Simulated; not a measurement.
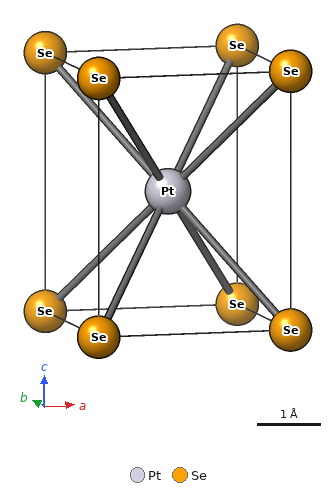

**Figure 1.** The structure (ball-and-stick view of the cell of the calculation, seen slightly off an axis).

**Single-point calculation, with input and output: PtSe**

System: PtSe (2 atoms in the cell).
Method: DFT r2SCAN, scalar-relativistic, plane waves, PAW, spin-polarised.

The structure was made by swapping elements on the sites of another compound; it need not be a known phase. It belongs to a series of runs on one base structure; here: CuAu (L1_0) type (P4/mmm, No. 123).

Input file
```yaml
crystal:
  lattice:
    - [3.2077351364, 0.0, 0.0]
    - [0.0, 3.2077351364, 0.0]
    - [0.0, 0.0, 4.204424268]
  atoms:
    - { symbol: Pt, position: [0.5, 0.5, 0.5], spin: 1.0 }
    - { symbol: Se, position: [0.0, 0.0, 0.0] }
basis:
  ecutwfc: 500
kpoints:
  mp_grid: { grid: [6, 6, 4] }
hamiltonian:
  xc: r2scan
scf:
  occupations: { method: gaussian, width: 0.1 }
  lower_state_search: "off"
output:
  forces: true
  stress: true
  eigenvalues: true
  populations: true
magnetization:
  spin_polarized: true
```

Run on 1 thread of Intel Xeon (Granite Rapids), 192 GiB of memory available, shared host.

Launch command:
```bash
dft run input.yaml --threads 1 --pin off --max-ram 2560MiB --backend cpu --events-out ev --progress --plain --runs-dir out
```

The program's output
```
Engine: dft, x86_64-unknown-linux-gnu
Pseudopotentials: kind: paw
Pseudopotential: Pt, paw, valence charge 18, recommended cutoff 500 eV (meta_gga), Pt.paw
Pseudopotential: Se, paw, valence charge 16, recommended cutoff 500 eV (meta_gga), Se.paw
Functional definition: r2SCAN
  parameter k0 = 0.174
  parameter k1 = 0.065
  parameter a1 = 4.9479
  exchange = r2scan_x(k0 = k0, k1 = k1, a1 = a1)
  correlation = r2scan_c
Crystal: 2 atoms, lattice volume = 43.262 Å³
Basis set: ecut = 500 eV, 1075 PW (Γ), exchange–correlation on 96×96×128 points (64 copies of the dense FFT grid, shifted against one another)
Bands: 22, of which v1, the nominal top of the filled ones, is band 17 counted from 1 (16 counted from 0)
Symmetry: 16 space group operations
Space group: P4/mmm (ITA 123), of the structure as read, at distance tolerance 3.5e-5 Å
Magnetic group: BNS 123.339 (UNI 999), of the structure as read, at distance tolerance 3.5e-5 Å
k-points: 30 of 144
Non-local potential: Pt, projectors of the file, l = 0: 3, l = 1: 2, l = 2: 2, l = 3: 1
Non-local potential: Se, projectors of the file, l = 0: 2, l = 1: 2, l = 2: 3, l = 3: 1
PAW form: soft (Blöchl's): semilocal exchange-correlation on the pseudo side does not see the compensation charge
PAW frozen core: Pt, regenerated for the run's functional (the file was generated under x = pbe(κ = 0.804, μ = 0.2195149727645171), c = pbe(β = 0.06672455060314922))
PAW frozen core: Se, regenerated for the run's functional (the file was generated under x = pbe(κ = 0.804, μ = 0.2195149727645171), c = pbe(β = 0.06672455060314922))
PAW one-centre angular grid: Pt, 590 points (default); XC on 160 Gauss nodes
PAW one-centre angular grid: Se, 590 points (default); XC on 160 Gauss nodes
Initial density: superposition of atomic densities (chi_scale 0.1, normalization cell)
Starting moments: Σ|m| = 1 μB on 1 of 2 sites
Initial wavefunctions: pseudopotential atomic-orbital guess
Functional: x = r2scan, c = r2scan; τ floored in thin density (d = 2e-4 eV/Å³)
iter 1 solved again at ethr=7.52e-4 eV; its pass at ethr=3.10e-3 eV (dr2=2.56e-1 eV) is discarded
SCF iter   1: F=-18013.191291 eV  HF=-18013.216117 eV  |F-HF|=2.48e-2  |Δ(HF+E_count)|=         —  Δρ=3.62e-2 (↑3.62e-2 ↓2.18e-2)  dr2=2.56e-1  dr2_τ=3.34e-2  dr2_m=3.00e-1  M=0.250 μB ∫|m|=0.314 μB  β_m=0.30  ethr=7.52e-4  ⟨swp⟩=1.0  Hψ=7722  notcnv=0
preconditioner: auto → Kerker (q_TF=auto, 2.621 Å⁻¹)  [metal: Δε(μ)=0.070 eV  Ē_g=9.503 eV  σ=0.100 eV  W_gap=0.35  n_scr=14 (ndim 8)  ℏωp=22.6 eV  f_vac=0.000  D(μ)=1.28/eV (n_scr^D=6)]
spin=Collinear: Kerker preconditioning applied to the charge; magnetization (m = ρ↑ − ρ↓) channel mixes plain (no charge-response kernel on spin).
SCF iter   2: F=-18013.293560 eV  HF=-18013.235578 eV  |F-HF|=5.80e-2  |Δ(HF+E_count)|=   1.95e-2  Δρ=2.62e-2 (↑2.62e-2 ↓1.96e-2)  dr2=9.43e-2  dr2_τ=4.38e-3  dr2_m=1.88e-1  M=0.178 μB ∫|m|=0.240 μB  β_m=0.30  ethr=7.52e-4  ⟨swp⟩=2.0  Hψ=1835  notcnv=0  κ⁻¹=1.0e0(r=1)
SCF iter   3: F=-18013.317114 eV  HF=-18013.274197 eV  |F-HF|=4.29e-2  |Δ(HF+E_count)|=   3.86e-2  Δρ=1.80e-2 (↑1.80e-2 ↓1.75e-2)  dr2=3.68e-2  dr2_τ=2.55e-3  dr2_m=1.17e-1  M=0.127 μB ∫|m|=0.181 μB  β_m=0.30  ethr=2.77e-4  ⟨swp⟩=1.6  Hψ=1827  notcnv=0  defer=3  κ⁻¹=1.3e-2(r=2)
SCF iter   4: F=-18013.327378 eV  HF=-18013.302343 eV  |F-HF|=2.50e-2  |Δ(HF+E_count)|=   2.81e-2  Δρ=1.33e-2 (↑1.33e-2 ↓1.23e-2)  dr2=3.36e-3  dr2_τ=9.58e-4  dr2_m=6.42e-2  M=0.114 μB ∫|m|=0.154 μB  β_m=0.30  ethr=1.08e-4  ⟨swp⟩=2.0  Hψ=2467  notcnv=0  defer=14  κ⁻¹=6.8e-4(r=3)
SCF iter   5: F=-18013.333328 eV  HF=-18013.316395 eV  |F-HF|=1.69e-2  |Δ(HF+E_count)|=   1.41e-2  Δρ=1.03e-2 (↑9.77e-3 ↓1.03e-2)  dr2=8.49e-4  dr2_τ=6.72e-4  dr2_m=3.97e-2  M=0.087 μB ∫|m|=0.120 μB  β_m=0.30  ethr=9.90e-6  ⟨swp⟩=2.0  Hψ=2169  notcnv=0  defer=14  κ⁻¹=4.1e-4(r=4)
SCF iter   6: F=-18013.335478 eV  HF=-18013.325216 eV  |F-HF|=1.03e-2  |Δ(HF+E_count)|=   8.82e-3  Δρ=7.75e-3 (↑7.64e-3 ↓7.75e-3)  dr2=6.50e-5  dr2_τ=3.30e-4  dr2_m=2.35e-2  M=0.071 μB ∫|m|=0.098 μB  β_m=0.30  ethr=2.50e-6  ⟨swp⟩=2.0  Hψ=2477  notcnv=0  defer=14  κ⁻¹=5.2e-5(r=5)
SCF iter   7: F=-18013.336752 eV  HF=-18013.330499 eV  |F-HF|=6.25e-3  |Δ(HF+E_count)|=   5.28e-3  Δρ=5.96e-3 (↑5.96e-3 ↓5.94e-3)  dr2=4.26e-5  dr2_τ=1.96e-4  dr2_m=1.40e-2  M=0.059 μB ∫|m|=0.080 μB  β_m=0.30  ethr=1.91e-7  ⟨swp⟩=2.0  Hψ=2262  notcnv=0  defer=14  κ⁻¹=2.0e-5(r=6)
SCF iter   8: F=-18013.337564 eV  HF=-18013.333714 eV  |F-HF|=3.85e-3  |Δ(HF+E_count)|=   3.21e-3  Δρ=4.62e-3 (↑4.62e-3 ↓4.61e-3)  dr2=2.75e-5  dr2_τ=1.17e-4  dr2_m=8.45e-3  M=0.049 μB ∫|m|=0.066 μB  β_m=0.42  ethr=1.25e-7  ⟨swp⟩=2.0  Hψ=2094  notcnv=0  defer=14
Mixer restart at iter 8: flushing history
spin-set hold released at iteration 8 (site moments contracting): the magnetisation degrees of freedom join the quasi-Newton model from the next iteration; the mixer history was flushed
SCF iter   9: F=-18013.338254 eV  HF=-18013.336468 eV  |F-HF|=1.79e-3  |Δ(HF+E_count)|=   2.75e-3  Δρ=3.16e-3 (↑3.16e-3 ↓3.15e-3)  dr2=2.26e-5  dr2_τ=7.03e-5  dr2_m=3.95e-3  M=0.037 μB ∫|m|=0.051 μB  β_m=1.18  ethr=8.08e-8  ⟨swp⟩=2.0  Hψ=2274  notcnv=0  defer=14  κ⁻¹=1.0e0(r=1)
SCF iter  10: F=-18013.339150 eV  HF=-18013.338894 eV  |F-HF|=2.56e-4  |Δ(HF+E_count)|=   2.43e-3  Δρ=2.62e-4 (↑2.62e-4 ↓2.18e-4)  dr2=6.52e-6  dr2_τ=3.08e-6  dr2_m=2.22e-5  M=0.007 μB ∫|m|=0.010 μB  β_m=0.67  ethr=6.65e-8  ⟨swp⟩=3.0  Hψ=2686  notcnv=0  defer=16  κ⁻¹=3.2e-3(r=2)
SCF iter  11: F=-18013.339171 eV  HF=-18013.339048 eV  |F-HF|=1.22e-4  |Δ(HF+E_count)|=   1.55e-4  Δρ=6.20e-5 (↑6.20e-5 ↓4.60e-5)  dr2=3.67e-6  dr2_τ=2.99e-8  dr2_m=7.82e-7  M=0.002 μB ∫|m|=0.003 μB  β_m=1.20  ethr=1.92e-8  ⟨swp⟩=2.0  Hψ=2325  notcnv=0  defer=16  κ⁻¹=3.0e-4(r=3)
SCF iter  12: F=-18013.339174 eV  HF=-18013.339143 eV  |F-HF|=3.10e-5  |Δ(HF+E_count)|=   9.46e-5  Δρ=3.01e-5 (↑3.01e-5 ↓2.34e-5)  dr2=2.03e-6  dr2_τ=1.12e-8  dr2_m=8.86e-8  M=0.001 μB ∫|m|=0.001 μB  β_m=0.77  ethr=1.08e-8  ⟨swp⟩=2.0  Hψ=2307  notcnv=0  defer=16  κ⁻¹=8.4e-5(r=4)
SCF iter  13: F=-18013.339175 eV  HF=-18013.339175 eV  |F-HF|=1.58e-7  |Δ(HF+E_count)|=   3.20e-5  Δρ=2.24e-5 (↑2.24e-5 ↓2.06e-5)  dr2=5.83e-7  dr2_τ=5.32e-9  dr2_m=1.20e-7  M=-0.001 μB ∫|m|=0.001 μB  β_m=0.99  ethr=5.96e-9  ⟨swp⟩=2.0  Hψ=2312  notcnv=0  defer=16  κ⁻¹=1.1e-5(r=5)
SCF iter  14: F=-18013.339175 eV  HF=-18013.339171 eV  |F-HF|=4.14e-6  |Δ(HF+E_count)|=   3.81e-6  Δρ=1.06e-5 (↑1.06e-5 ↓9.78e-6)  dr2=6.56e-8  dr2_τ=1.97e-9  dr2_m=2.99e-8  M=-0.000 μB ∫|m|=0.001 μB  β_m=0.83  ethr=2.94e-10  ⟨swp⟩=4.4  Hψ=5454  notcnv=0  κ⁻¹=3.2e-6(r=6)
SCF iter  15: F=-18013.339175 eV  HF=-18013.339172 eV  |F-HF|=2.96e-6  |Δ(HF+E_count)|=   1.26e-6  Δρ=5.49e-6 (↑5.31e-6 ↓5.49e-6)  dr2=1.66e-8  dr2_τ=4.19e-10  dr2_m=7.92e-9  M=-0.000 μB ∫|m|=0.000 μB  β_m=0.30  ethr=1.93e-10  ⟨swp⟩=3.5  Hψ=3680  notcnv=0  κ⁻¹=1.3e-6(r=7)
SCF iter  16: F=-18013.339175 eV  HF=-18013.339175 eV  |F-HF|=4.06e-7  |Δ(HF+E_count)|=   2.63e-6  Δρ=2.78e-6 (↑2.51e-6 ↓2.78e-6)  dr2=3.99e-9  dr2_τ=1.56e-10  dr2_m=1.88e-9  M=-0.000 μB ∫|m|=0.000 μB  β_m=0.62  ethr=4.88e-11  ⟨swp⟩=4.9  Hψ=5312  notcnv=0  κ⁻¹=6.2e-8(r=8)
iter 17 did not close the SCF: its close was put off for a magnetic moment that had not settled (scf_convergence_deferred on its scf_iter line)
SCF iter  17: F=-18013.339175 eV  HF=-18013.339175 eV  |F-HF|=5.03e-9  |Δ(HF+E_count)|=   4.11e-7  Δρ=1.05e-6 (↑1.04e-6 ↓1.05e-6)  dr2=6.09e-10  dr2_τ=1.23e-11  dr2_m=2.88e-10  M=0.000 μB ∫|m|=0.000 μB  β_m=0.52  ethr=1.17e-11  ⟨swp⟩=4.4  Hψ=4247  notcnv=0  κ⁻¹=3.7e-8(r=8)
iter 18 did not close the SCF: its close was put off for a magnetic moment that had not settled (scf_convergence_deferred on its scf_iter line)
SCF iter  18: F=-18013.339175 eV  HF=-18013.339175 eV  |F-HF|=5.43e-8  |Δ(HF+E_count)|=   5.01e-8  Δρ=5.65e-7 (↑5.65e-7 ↓5.57e-7)  dr2=1.00e-10  dr2_τ=8.05e-12  dr2_m=8.49e-11  M=0.000 μB ∫|m|=0.000 μB  β_m=0.30  ethr=1.79e-12  ⟨swp⟩=1.1  Hψ=3919  notcnv=0  κ⁻¹=1.5e-6(r=8)
SCF iter  19: F=-18013.339175 eV  HF=-18013.339175 eV  |F-HF|=8.66e-9  |Δ(HF+E_count)|=   4.67e-8  Δρ=3.41e-7 (↑3.04e-7 ↓3.41e-7)  dr2=2.94e-11  dr2_τ=2.48e-12  dr2_m=3.16e-11  M=0.000 μB ∫|m|=0.000 μB  ethr=1.00e-12  ⟨swp⟩=1.0  Hψ=3879  notcnv=0
WARN: the starting moments were not kept: the SCF closed with an absolute magnetisation of 1.7e-5 μB, where they sum to 1 μB in size (1 site). That is at most 0.1 of that sum. Measured as dr2_m measures the in/out step, that magnetisation stands 1.1e-10 eV from none, at or under the dr2_threshold of 1.0e-7 eV: it is no larger than a step whose dr2_m would equal this threshold. The system may hold no moment; this SCF shows only that its start led to no more than that. To try another start: raise the starting moments (crystal.atoms[].spin, magnetization.per_species, magnetization.initial_magnetization, or on a non-collinear deck that types none of these the spinor_matrix: blocks that start its atoms; where the total moment is fixed, keep their sum and leave initial_magnetization as it is; typed ones take the place of any that the run laid by itself, positive ones on a crystal's lanthanoids without a Hubbard term where scf.initial_density.shell_occupations: [] is typed) or, if the notice of its spin-set hold's release reads "site moments contracting" or "site moments show no strong build", lengthen the hold (scf.mixing.spin_hold: { on: { confirm: 4 } }). Each may lead to a state that holds a moment. A second SCF, from the converged charge density, with the starting moments and any scf.initial_density.shell_occupations laid on it anew, would have followed, and was not run: the deck does not ask for one (magnetization.retry_lost_moments is false, the default). To let it run, set magnetization.retry_lost_moments: true and run the deck again, where that key's refused combinations let it; where memory then withholds it, that run's warning says so.
SCF 1 converged in 19 iterations: F = -18013.339175 eV  dr2 = 2.94e-11
  greatest PAW one-centre occupation: 1.000 electrons in one spin orbital (limit 2), on the Pt atom at site 0 (counted from 0), in its partial waves of l = 0
```

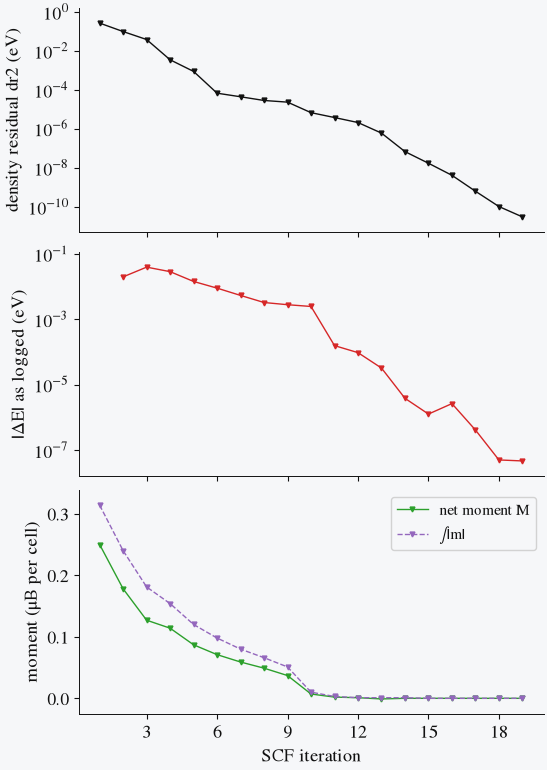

**Figure 2.** Convergence of the self-consistent field: density residual dr2, size of the energy change and magnetic moment against the SCF iteration. The residual falls at every step. The net moment goes from 0.2 to 0.0 μB per cell, and ∫|m| falls to zero.

```
this state was not tested for a lower state beside it, because the mixer in use, unlike msr1, does not test its closes by its own steps (another_mixer; see scf.mixing.algorithm and scf.lower_state_search)
SCF converged after 19 iterations
Magnetization: 0.0000 μB (17.0000 up, 17.0000 down)
Absolute magnetization: 0.0000 μB (∫|ρ↑−ρ↓|, with the PAW one-centre terms)
Spin contamination: 0.0000 ħ² per cell (⟨S²⟩ above its minimum at these occupations)
Per-site moments (μB) at R_I (Å): [(9.54687361170963e-6, 1.2756910608558412), (1.0183443560831264e-6, 1.2756910608558412)]
Free energy (F): -18013.339175 eV
Harris-Foulkes:  -18013.339175 eV  (|F-HF|=8.66e-9)
Internal energy: -18013.333041 eV  (E = F + TS)
E sigma→0 (E₀):  -18013.336108 eV
Entropy (-TS):   -0.006135 eV (-3.067 meV/atom)
Fermi energy:    12.230858 eV
--- Per-component energies (eV) ---
  E_band       = -661.730155
  E_kinetic    = 747.879636
  E_local      = -4081.581428  (includes V_loc(G=0)·N_el)
  E_nonlocal   = -388.145749
  E_hartree    = 1781.628077
  E_xc         = -342.594947
  E_vxc        = -435.194378  (∫ρ·V_xc dr)
  E_paw        = -11407.152321  (= ΣΔE_a)
  E_vpaw       = -94.522859  (= ΣTr[D̂ρ^β])
  E_aug_tail   = -0.000056  (compensation charges beyond the density's cutoff)
  E_vtau       = 26.578549  (kinetic-family band-sum trace: ∫τ·v_τ [+ j·A + Jᵃ·Aᵃ] dr)
  E_ewald      = -4321.369988
  E_core_change = -1.996265  (= ΣΔE_core)
  E_smearing   = -0.006135  (= −TS)
  E_closure    = 0.000000  (closes the sum)
  Σ components = -18013.339175   (vs F -18013.339175, Δ=0.00e0)
--- Forces (eV/Å), atoms counted from 1 ---
  atom   1  Pt     0.00000000    -0.00000000     0.00000000
  atom   2  Se    -0.00000000     0.00000000     0.00000000
  max |Σ_I F_I| component: 4.35e-29 eV/Å
--- Stress (GPa, compression-positive) ---
      -16.956927       0.000000       0.000000
        0.000000     -16.956927       0.000000
        0.000000       0.000000     -24.805643
  P = ⅓ Tr σ = -19.5732 GPa (-195.732 kbar)
--- Band table (eV; the first three rows and the last of 60) ---
  k-point 0 ↑: bands = ["-87.2081", "-40.8897", "-40.8284", "-40.8284", "-37.3913", "-37.3833", "-37.3833", "-37.3745", "-37.3679", "-2.6770", "8.6298", "8.8349", "8.9495", "10.7295", "10.7295", "11.2484", "11.5015", "12.0864", "12.0864", "21.0984", "21.1096", "24.2001"]
  k-point 1 ↑: bands = ["-87.2081", "-40.8903", "-40.8284", "-40.8284", "-37.3912", "-37.3833", "-37.3833", "-37.3745", "-37.3679", "-2.4956", "6.3580", "8.9875", "9.7958", "10.1698", "10.1698", "11.2548", "12.9764", "12.9764", "13.8857", "20.2038", "20.6218", "23.4572"]
  k-point 2 ↑: bands = ["-87.2081", "-40.8908", "-40.8284", "-40.8284", "-37.3911", "-37.3832", "-37.3832", "-37.3745", "-37.3679", "-2.2935", "5.2663", "9.0262", "9.8372", "9.8372", "10.0567", "11.2614", "13.6986", "13.6986", "16.8471", "18.2061", "20.2062", "22.4815"]
  k-point 29 ↓: bands = ["-87.2058", "-40.8830", "-40.8722", "-40.8722", "-37.3881", "-37.3845", "-37.3845", "-37.3706", "-37.3657", "-0.1564", "6.9352", "6.9352", "7.4034", "10.8586", "11.9755", "12.3221", "12.3221", "13.3793", "15.5984", "15.5984", "15.6708", "16.5196"]
--- Löwdin populations: 2 sites ---
  site symbol       q [e]    m [muB]
     0     Pt     17.8006     0.0000
     1     Se     16.0877     0.0000
  spilling = 0.003287 (of n_electrons = 34.000000)
```

File populations.tsv
```
# site	symbol	l	j	q_up	q_dn
# orbitals = lowdin
# n_electrons = 34.000000
# spilling = 0.003287
0	Pt	0_5S	-	0.998266	0.998266
0	Pt	0_6S	-	0.364819	0.364821
0	Pt	1_5P	-	2.999652	2.999652
0	Pt	2_5D	-	4.537553	4.537544
1	Se	0_4S	-	0.990886	0.990886
1	Se	1_4P	-	2.053001	2.052999
1	Se	2_3D	-	4.999951	4.999951
```

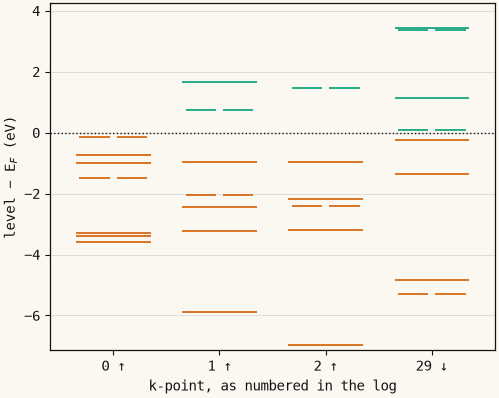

**Figure 3.** Kohn–Sham levels near the Fermi level (dotted) at the few k-points that the log prints; levels within 0.02 eV of each other stand side by side. The system is metallic on the full mesh.

Results in brief

| quantity | value |
| --- | --- |
| outcome | converged |
| space group (tolerance 0.01 Å) | P4/mmm (123) |
| electrons treated | 34 |
| free energy | −18013.3392 eV |
| Fermi energy | 12.231 eV |
| gap on the k-point mesh | none (metallic) |
| net moment of the cell | 0.00 μB |
| integrated absolute moment | 0.00 μB |
| pressure | −19.57 GPa |
| largest force (length of the vector) | under 0.001 eV/Å |
| wall time | 8.4 s |
| peak memory | 0.48 GiB |

The electronic state found may not be the lowest one. Warnings of the run: some starting moments were not kept; the state was not tested for a lower one. Spin–orbit coupling is left out, which matters for Pt. The cell is under a tension of 19.6 GPa at this level, so it is not at its equilibrium volume.
